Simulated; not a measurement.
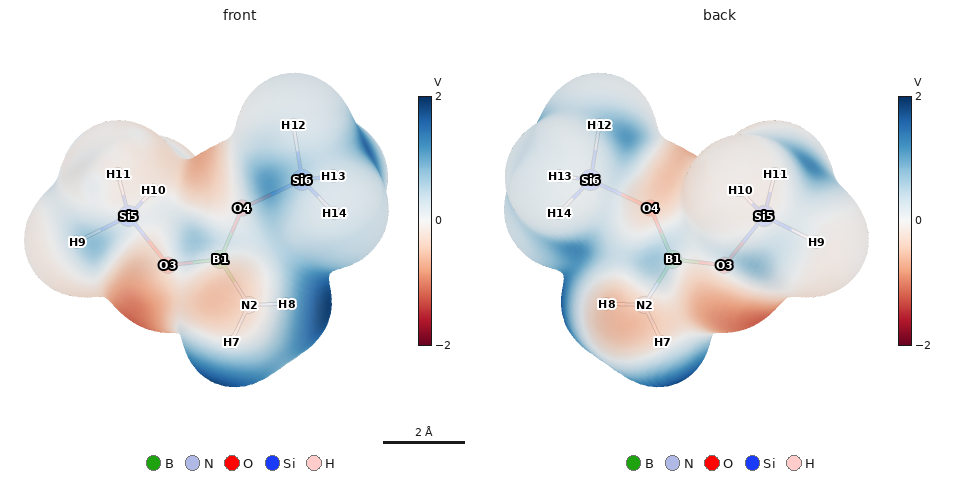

Figure. BH₈NO₂Si₂. The molecular electrostatic potential painted on the density surface at 0.002 e/bohr³, seen from the front and from behind; the colour scale runs from red (negative) to blue (positive).

Geometry: PBE0-D4/def2-SVP.

Method: isolated molecule in a Gaussian basis; Kohn-Sham density functional theory, functional PBE0.

```yaml
atoms:
  - { symbol: B, position_ang: [-0.2312, -1.2739, -0.5189] }
  - { symbol: N, position_ang: [0.2418, -1.4849, -1.8272] }
  - { symbol: O, position_ang: [-0.1110, -2.2736, 0.4130] }
  - { symbol: O, position_ang: [-0.8237, -0.0930, -0.1186] }
  - { symbol: Si, position_ang: [-0.6355, -2.2104, 1.9994] }
  - { symbol: Si, position_ang: [-1.3314, 1.3185, -0.8274] }
  - { symbol: H, position_ang: [0.6885, -2.3533, -2.0839] }
  - { symbol: H, position_ang: [0.2283, -0.7863, -2.5551] }
  - { symbol: H, position_ang: [-0.3043, -3.5316, 2.6038] }
  - { symbol: H, position_ang: [-2.1108, -1.9937, 2.0744] }
  - { symbol: H, position_ang: [0.0650, -1.1336, 2.7600] }
  - { symbol: H, position_ang: [-1.1555, 2.4256, 0.1519] }
  - { symbol: H, position_ang: [-2.7684, 1.2121, -1.2142] }
  - { symbol: H, position_ang: [-0.5231, 1.6097, -2.0545] }
```

Question: Which sites attract a positive test charge, and which a negative one?

Answer: A positive charge is drawn to the negative regions and a negative charge to the positive ones. The most negative region (about −1.1 V) lies over O3, the most positive (about +1.8 V) over H7 and H8. O3 is a likely acceptor of a hydrogen bond.

Question: How polar is the molecule by this calculation?

Answer: Its dipole moment is 1.66 D.

Run time: the run behind this (14 atoms in its input) needed 7.5 s of wall time on 2 threads of Arm Neoverse V2. Command: `dft run input.yaml --threads 2 --pin off --max-ram 6090MiB --events-out events.jsonl --progress --plain --runs-dir runs`. The host was shared, and the program was a development build.
